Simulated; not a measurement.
# GaAs (rocksalt type): the cost of one run

Computed with an electronic-structure code (DFT, PBE, PAW with the program's default frozen-core files, scalar-relativistic, unless a step's input says otherwise).

**1. The starting structure**

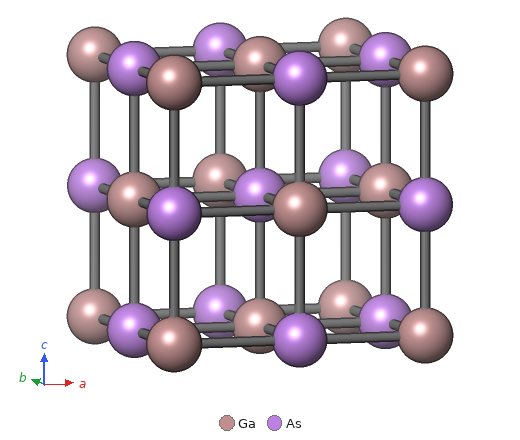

The starting structure, seen slightly off an axis (gallium pink, arsenic purple). Atoms on the faces are drawn again on the opposite ones. The cell drawn here is the conventional one.

Structure file:

```cif
data_structure
_symmetry_space_group_name_H-M 'P 1'
_symmetry_Int_Tables_number 1
_cell_length_a 3.5489
_cell_length_b 3.5489
_cell_length_c 3.5489
_cell_angle_alpha 60.000
_cell_angle_beta 60.000
_cell_angle_gamma 60.000
_cell_volume 31.60
loop_
_atom_site_label
_atom_site_type_symbol
_atom_site_fract_x
_atom_site_fract_y
_atom_site_fract_z
_atom_site_occupancy
Ga1 Ga 0.00000 0.00000 0.00000 1
As1 As 0.50000 0.50000 0.50000 1
```

Atoms are numbered in the order of the input: Ga1, As2.

**2. Cell relaxed at zero pressure, PAW**

The input, input.yaml:

```yaml
crystal:
  lattice:
    - [0.0, 2.5094205343, 2.5094205343]
    - [2.5094205343, 0.0, 2.5094205343]
    - [2.5094205343, 2.5094205343, 0.0]
  atoms:
    - { symbol: Ga, position: [0.0, 0.0, 0.0] }
    - { symbol: As, position: [0.5, 0.5, 0.5] }
kpoints:
  mp_grid: { grid: [14, 14, 14] }
scf:
  occupations: { method: fermi_dirac, width: 0.1 }
hamiltonian:
  xc: pbe
  pseudopotentials: { kind: paw }
output:
  forces: true
  stress: true
relax:
  f_tol: 0.005
  max_steps: 40
  cell: {}
```

Command:

```console
$ dft run input.yaml --threads 1 --pin off --max-ram 3584MiB --backend cpu --events-out ev --progress --plain --runs-dir out
```

Q: Estimate wall time and peak memory on 1 thread of Arm Neoverse V2, shared host.

About 23 s, with a peak of 0.36 GiB.
